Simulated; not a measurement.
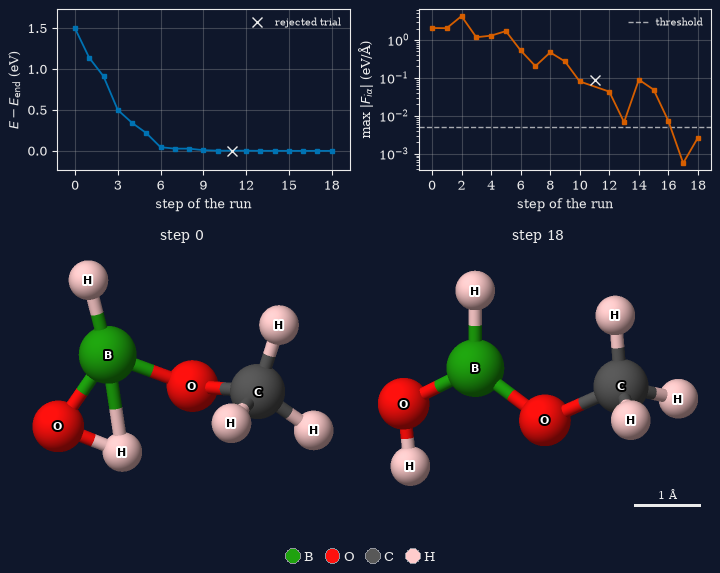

First and last geometry of a relaxation of CH5BO2 (started from a transition state, displaced along its imaginary mode), with the history of the run. The picture is a ball-and-stick view, seen at a tilt.

Method: RKS PBE0-D4/def2-TZVP. Settings: force threshold 0.005 eV/Å; at most 200 steps.

**What do the curves and the structures tell?**

It converged. The atom that moves furthest after the best rigid fit is an H atom (1.13 Å). Largest moves by element: H 1.13 Å, O 0.75 Å, B 0.27 Å, C 0.20 Å. Among the contacts that change: H–O 1.465 → 2.404 Å, B–H 1.533 → 1.935 Å, H–O 1.053 → 0.962 Å, B–O 1.389 → 1.356 Å. Bond angles that change, for instance: B–O–H 78.7° → 112.1°, O–B–O 102.2° → 119.6°, O–B–H 131.9° → 118.6°. Among other motions, groups turn about C–O by about 70°, B–O by about 65°. After 17 accepted moves (18 points after the start) the energy has fallen by 1.498 eV. Largest force component: 2.1 eV/Å at the start, 0.0027 eV/Å at the end. The line search rejected the trial step at point 11 of the run, counted from 0.

Cost: the PBE0-D4/def2-TZVP run behind this (9 atoms in its input) took 54 s of wall time on 2 threads of Intel Xeon Platinum 8175M. Launch command: `dft run in.yaml --threads 2 --pin off --events-out ev --progress --plain --max-ram 4352MiB`. The host was shared, and the program was a development build.
